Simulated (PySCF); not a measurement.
**NaSe (charge −1): density, localisation and related maps**

| atom | x (Å) | y (Å) | z (Å) |
| --- | --- | --- | --- |
| Na | 0.0000 | 0.0000 | -1.9757 |
| Se | 0.0000 | 0.0000 | 0.5683 |

Theory: PBE0/def2-SVPD, non-relativistic Hamiltonian with scalar-relativistic core potentials where named, at a bond length of 2.544 Å in PySCF 2.14.0.

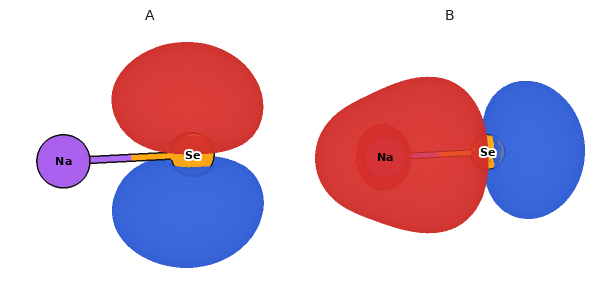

Figure 1. Two frontier orbitals, each drawn at the value that holds 80 % of its norm (blue and red are the two phases), in no order; of a degenerate pair one member is drawn.

Name the orbitals and rank them from lowest to highest energy.

Orbital B: σ, occupied, −0.40 eV; mainly on Se (80 %).
Orbital A: π, occupied, 0.19 eV; mainly on Se (95 %).

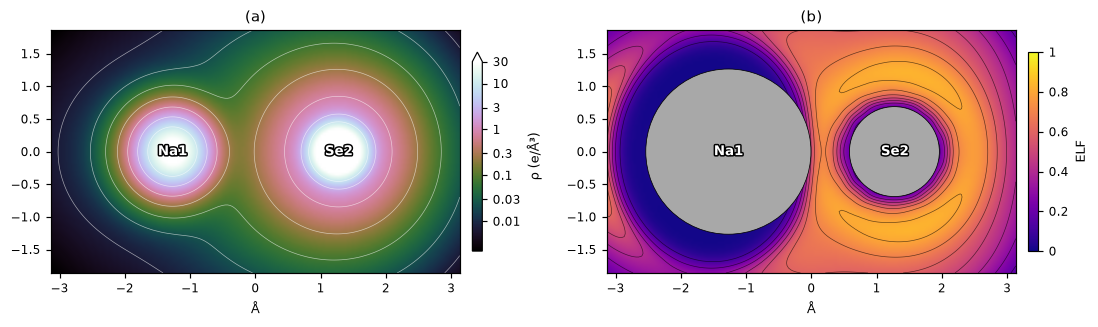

Figure 2. (a) total electron density; (b) ELF on a plane that holds the molecular axis. Grey discs cover the atomic cores in the ELF map.

What does the map show?

The plane passes through Na and Se nuclei.
Na–Se (2.54 Å): the density is about 0.27 e/Å³ at the midpoint; the ELF peaks at about 0.70 in the valence shell of Se, 1.1 Å from its nucleus, and falls to about 0.05 next to Na: a closed-shell, largely ionic contact.

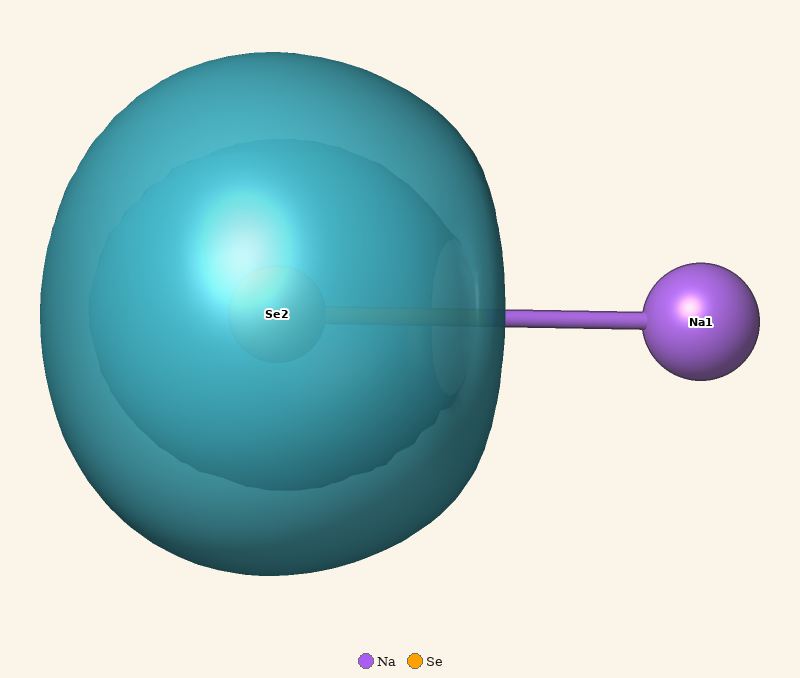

Figure 3. Isosurface of the electron localisation function at 0.75 (cyan), seen from one side. Only the valence region is drawn (cores and ρ < 0.01 e/Å³ removed).

Describe the localisation domains.

The surface consists of one region wrapped around Se (its valence shell).
